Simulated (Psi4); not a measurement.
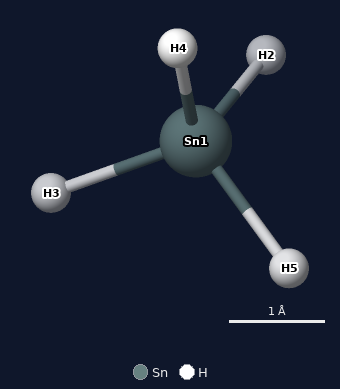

The structure (ball-and-stick view, seen at a tilt; atoms are numbered from 1 in the order of the input). Sticks mark near contacts.

# Energy and gradient calculation of SnH₄

The run: energy and gradient calculation of SnH₄, multiplicity 3, SMILES [SnH4]. Method and program: BLYP/def2-SVPD, UKS (Psi4 1.11).

The run did not end well. The geometry is that of the parent species in another charge or spin state. The geometry comes from this level: PBE0-D4/def2-TZVP.

## Input file (input.dat)
```
memory 2.2 GB

molecule system {
  0 3
  Sn     0.000030     0.000010     0.000040
  H      0.823920    -0.853480     1.222940
  H     -1.563610     0.403420     0.543140
  H     -0.116810    -0.974610    -1.392490
  H      0.856470     1.424640    -0.373640
  symmetry c1
}

set globals {
  reference uks
  puream true
  e_convergence 1e-09
  d_convergence 1e-06
  scf_type pk
  dft_radial_points 99
  dft_spherical_points 590
  maxiter 150
  damping_percentage 30
  guess sap
}

energy_value, wavefunction = gradient("blyp/def2-SVPD", return_wfn=True)
oeprop(wavefunction, "DIPOLE", "MULLIKEN_CHARGES", "WIBERG_LOWDIN_INDICES", title="BLYP")
print_variables()
```

Command:
```bash
psi4 input.dat output.dat -n 1
```

## What the program printed
```
Psi4 1.11 release

gradient() will perform analytic gradient computation.

   => Loading Basis Set <=

    Name: DEF2-SVPD
    Role: ORBITAL
    Keyword: BASIS

    !!!  WARNING: ECP capability is in beta. Please check occupations closely.  !!!

         ---------------------------------------------------------
                                   SCF
                              UKS Reference
                        1 Threads,   2098 MiB Core
         ---------------------------------------------------------

  ==> Geometry <==

    Molecular point group: c1
    Full point group: C1

    Geometry (in Angstrom), charge = 0, multiplicity = 3:

       Center              X                  Y                   Z               Mass
    ------------   -----------------  -----------------  -----------------  -----------------
         SN           0.000001219797     0.000000569239     0.000001707716   119.902201630000
         H            0.823891219797    -0.853489430761     1.222901707716     1.007825032230
         H           -1.563638780203     0.403410569239     0.543101707716     1.007825032230
         H           -0.116838780203    -0.974619430761    -1.392528292284     1.007825032230
         H            0.856441219797     1.424630569239    -0.373678292284     1.007825032230

  Running in c1 symmetry.

  Rotational constants: A =      2.16125  B =      2.16104  C =      2.16051 [cm^-1]
  Rotational constants: A =  64792.60171  B =  64786.46286  C =  64770.59466 [MHz]
  Nuclear repulsion =   28.473969965174199

  Charge       = 0
  Multiplicity = 3
  Electrons    = 26
  Nalpha       = 14
  Nbeta        = 12

  ==> Algorithm <==

  SCF Algorithm Type is PK.
  DIIS enabled.
  MOM disabled.
  Fractional occupation disabled.
  Guess Type is SAP.
  Energy threshold   = 1.00e-09
  Density threshold  = 1.00e-06
  Integral threshold = 1.00e-12

  ==> Primary Basis <==

  Basis Set: DEF2-SVPD
    Blend: DEF2-SVPD
    Number of shells: 28
    Number of basis functions: 64
    Number of Cartesian functions: 67
    Spherical Harmonics?: true
    Max angular momentum: 2

  Core potential: DEF2-SVPD
    Number of shells: 4
    Number of ECP primitives: 18
    Number of ECP core electrons: 28
    Max angular momentum: 3

  ==> DFT Potential <==

   => LibXC <=

    Version 7.1.2

   => Composite Functional: BLYP <=

    BLYP GGA Exchange-Correlation Functional

    Deriv               =              1
    GGA                 =           TRUE
    Meta                =          FALSE

    Exchange Hybrid     =          FALSE
    MP2 Hybrid          =          FALSE

   => Exchange Functionals <=

    1.0000     XC_GGA_X_B88

   => Correlation Functionals <=

    1.0000     XC_GGA_C_LYP

   => LibXC Density Thresholds  <==

    XC_GGA_C_LYP:  1.00E-14
    XC_GGA_X_B88:  1.00E-15

   => Molecular Quadrature <=

    Radial Scheme          =       TREUTLER
    Pruning Scheme         =           NONE
    Nuclear Scheme         =       TREUTLER

    Blocking Scheme        =         OCTREE
    BS radius alpha        =              1
    Pruning alpha          =              1
    Radial Points          =             99
    Spherical Points       =            590
    Total Points           =         281280
    Total Blocks           =           2098
    Max Points             =            256
    Max Functions          =             64
    Weights Tolerance      =       1.00E-15

  ==> Integral Setup <==

  Using in-core PK algorithm.
   Calculation information:
      Number of atoms:                   5
      Number of AO shells:              28
      Number of primitives:             49
      Number of atomic orbitals:        67
      Number of basis functions:        64

      Integral cutoff                 1.00e-12
      Number of threads:                 1

  Performing in-core PK
  Using 4328480 doubles for integral storage.
  We computed 82621 shell quartets total.
  Whereas there are 82621 unique shell quartets.

  ==> DiskJK: Disk-Based J/K Matrices <==

    J tasked:                  Yes
    K tasked:                   No
    wK tasked:                  No
    Memory [MiB]:             1057
    Schwarz Cutoff:          1E-12

  Cached 100.0% of DFT collocation blocks in 0.504 [GiB].

  Minimum eigenvalue in the overlap matrix is 1.4273634951E-03.
  Reciprocal condition number of the overlap matrix is 2.4284099762E-04.
    Using symmetric orthogonalization.

  ==> Pre-Iterations <==

  ==> SAP guess <==

   => Molecular Quadrature <=

    Radial Scheme          =       TREUTLER
    Pruning Scheme         =           NONE
    Nuclear Scheme         =       TREUTLER

    Blocking Scheme        =         OCTREE
    BS radius alpha        =              1
    Pruning alpha          =              1
    Radial Points          =             99
    Spherical Points       =            590
    Total Points           =         281280
    Total Blocks           =           2098
    Max Points             =            256
    Max Functions          =             64
    Weights Tolerance      =       1.00E-15

   -------------------------------------------------------
    Irrep   Nso     Nmo     Nalpha   Nbeta   Ndocc  Nsocc
   -------------------------------------------------------
     A         64      64      14      12      12       2
   -------------------------------------------------------
    Total      64      64      14      12      12       2
   -------------------------------------------------------

  ==> Iterations <==

                        Total Energy        Delta E     RMS |[F,P]|

   @UKS iter   1:   -26.41465026060646   -2.64147e+01   3.31935e-01 ADIIS
   @UKS iter   2:  -214.66728215054073   -1.88253e+02   5.56503e-02 ADIIS/DIIS/DAMP=30%
   @UKS iter   3:  -210.90582209248896    3.76146e+00   1.24601e-02 ADIIS/DIIS/DAMP=30%
   @UKS iter   4:  -217.90805066923187   -7.00223e+00   1.45637e-02 ADIIS/DIIS/DAMP=30%
   @UKS iter   5:  -215.18205258801129    2.72600e+00   5.47855e-03 ADIIS/DIIS/DAMP=30%
   @UKS iter   6:  -215.83264129218080   -6.50589e-01   4.26843e-03 ADIIS/DIIS/DAMP=30%
   @UKS iter   7:  -216.41017641227944   -5.77535e-01   2.57380e-03 ADIIS/DIIS/DAMP=30%
   @UKS iter   8:  -216.27535462170727    1.34822e-01   3.05791e-03 ADIIS/DIIS/DAMP=30%
   @UKS iter   9:  -216.23323884723325    4.21158e-02   1.86786e-03 ADIIS/DIIS/DAMP=30%
   @UKS iter  10:  -216.27639835802594   -4.31595e-02   2.57635e-03 ADIIS/DIIS/DAMP=30%
[... 130 lines of further cycles ...]
   @UKS iter 141:  -216.31318131927577    8.55178e-04   1.84296e-03 ADIIS/DIIS/DAMP=30%
   @UKS iter 142:  -216.31683976227310   -3.65844e-03   1.98522e-03 ADIIS/DIIS/DAMP=30%
   @UKS iter 143:  -216.30867239086743    8.16737e-03   2.24564e-03 ADIIS/DIIS/DAMP=30%
   @UKS iter 144:  -216.31048854343911   -1.81615e-03   1.96206e-03 ADIIS/DIIS/DAMP=30%
   @UKS iter 145:  -216.30726372580935    3.22482e-03   2.02971e-03 ADIIS/DIIS/DAMP=30%
   @UKS iter 146:  -216.31065752124135   -3.39380e-03   1.95549e-03 ADIIS/DIIS/DAMP=30%
   @UKS iter 147:  -216.30945142260981    1.20610e-03   2.02659e-03 ADIIS/DIIS/DAMP=30%
   @UKS iter 148:  -216.30641121128912    3.04021e-03   2.12043e-03 ADIIS/DIIS/DAMP=30%
   @UKS iter 149:  -216.30556777992297    8.43431e-04   2.12456e-03 ADIIS/DIIS/DAMP=30%
   @UKS iter 150:  -216.32220203657374   -1.66343e-02   1.71816e-03 ADIIS/DIIS/DAMP=30%

PsiException: Could not converge SCF iterations in 150 iterations.

  Failed to converge.

psi4.driver.p4util.exceptions.SCFConvergenceError: Could not converge SCF iterations in 150 iterations.

Printing out the relevant lines from the Psithon --> Python processed input file:
    core.set_global_option("DFT_RADIAL_POINTS", 99)
    core.set_global_option("DFT_SPHERICAL_POINTS", 590)
    core.set_global_option("MAXITER", 150)
    core.set_global_option("DAMPING_PERCENTAGE", 30)
    core.set_global_option("GUESS", "sap")
--> energy_value, wavefunction = gradient("blyp/def2-SVPD", return_wfn=True)
    oeprop(wavefunction, "DIPOLE", "MULLIKEN_CHARGES", "WIBERG_LOWDIN_INDICES", title="BLYP")
    print_variables()

!-------------------------------------------------------!
!                                                       !
!  Could not converge SCF iterations in 150 iterations. !
!                                                       !
!-------------------------------------------------------!

    Psi4 run time: 0:01:13.47
```

## Outcome

- outcome: not converged
- hardware: 1 thread of AMD EPYC (Zen 5), 32 GiB of memory available, shared host
- wall time: 74 s
- peak memory: 0.79 GiB

## Diagnosis

The run did not converge: “Could not converge SCF iterations in 150 iterations.” Its last values are not results.
